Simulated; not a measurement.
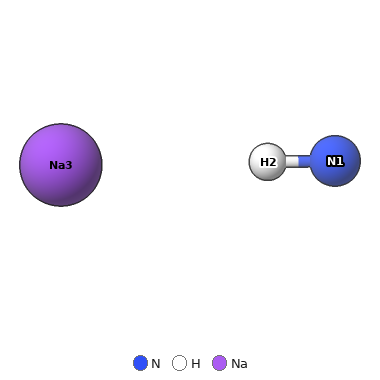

The system is N + HNa, spin multiplicity 4; the picture shows the reference structure. Coordinates scanned: (1) distance N1–H2; (2) distance H2–Na3. Nothing is relaxed (the angle N1–H2–Na3 is fixed at 180 degrees). Grid: 13 × 13 points. Energies are in eV, from the lowest grid point. In part of the range the unrestricted reference is strongly spin-contaminated. Computed with an electronic-structure code, UKS BHLYP-D4/aug-cc-pVTZ.

Its coordinates:

```yaml
atoms:
  - { symbol: N, position_ang: [-1.0500, 0.0000, 0.0000] }
  - { symbol: H, position_ang: [0.0000, 0.0000, 0.0000] }
  - { symbol: Na, position_ang: [3.2270, 0.0000, 0.0000] }
```

Range: distance N1–H2 from 0.816 to 3.216 Å; distance H2–Na3 from 1.576 to 3.976 Å.

**What will the energy surface look like?**

The lowest grid point is at distance N1–H2 = 1.050 Å, distance H2–Na3 = 3.227 Å. Some other grid points that lie below all their computed neighbours, which need not make them true minima: distance N1–H2 = 2.710 Å, distance H2–Na3 = 1.810 Å (1.77 eV higher). The highest grid point, distance N1–H2 = 3.216 Å, distance H2–Na3 = 3.976 Å, lies 3.42 eV above the lowest. On the interpolated surface the lowest path from the side where the first distance is long, about distance N1–H2 = 2.98 Å, distance H2–Na3 = 1.88 Å, to the side where the second distance is long, about distance N1–H2 = 1.02 Å, distance H2–Na3 = 3.74 Å, has its top at about distance N1–H2 = 1.90 Å, distance H2–Na3 = 1.92 Å, about 0.039 eV above the start and 1.8 eV above the end.

```tsv
distance H2–Na3 ↓, distance N1–H2 →	0.816	0.911	1.050	1.212	1.391	1.585	1.791	2.007	2.233	2.467	2.710	2.959	3.216
3.976	1.47	0.36	0.01	0.46	1.30	2.17	2.77	3.09	3.25	3.34	3.38	3.40	3.42
3.719	1.47	0.36	0.00	0.45	1.28	2.13	2.71	3.01	3.17	3.25	3.29	3.31	3.32
3.470	1.47	0.36	0.00	0.44	1.25	2.07	2.63	2.92	3.06	3.13	3.17	3.19	3.20
3.227	1.48	0.36	0.00	0.43	1.22	2.01	2.52	2.79	2.92	2.98	3.01	3.03	3.04
2.993	1.50	0.37	0.01	0.42	1.19	1.93	2.40	2.63	2.74	2.79	2.82	2.84	2.85
2.767	1.53	0.40	0.02	0.42	1.15	1.83	2.25	2.44	2.53	2.56	2.58	2.60	2.61
2.551	1.57	0.44	0.06	0.44	1.12	1.74	2.08	2.23	2.29	2.31	2.32	2.32	2.33
2.345	1.67	0.52	0.12	0.48	1.13	1.66	1.94	2.03	2.06	2.07	2.07	2.08	2.08
2.151	1.80	0.66	0.25	0.58	1.17	1.64	1.84	1.89	1.90	1.89	1.89	1.90	1.90
1.972	1.95	0.80	0.39	0.70	1.25	1.64	1.79	1.80	1.79	1.78	1.77	1.78	1.78
1.810	2.14	1.00	0.58	0.88	1.40	1.74	1.83	1.81	1.79	1.77	1.77	1.77	1.77
1.671	2.39	1.24	0.83	1.14	1.64	1.94	1.99	1.96	1.92	1.90	1.89	1.89	1.90
1.576	2.62	1.48	1.07	1.39	1.89	2.17	2.21	2.16	2.12	2.09	2.09	2.09	2.09
```

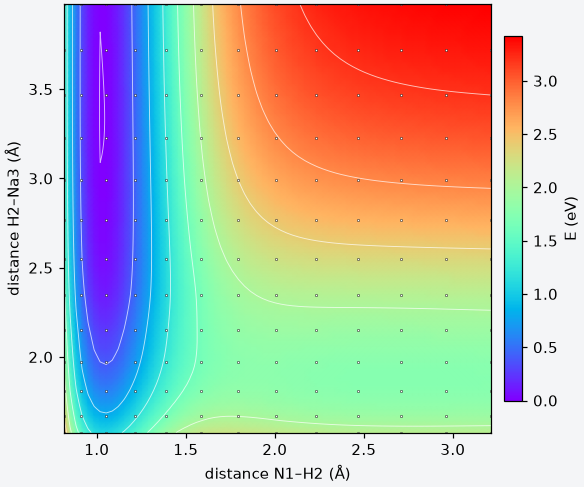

The picture shows a smooth colour map with a few white contour lines, dots at the grid points. Between grid points the surface is interpolated.

The whole map (169 points run) took 18 min on 1 thread of Arm Neoverse V1, with other jobs on the host.
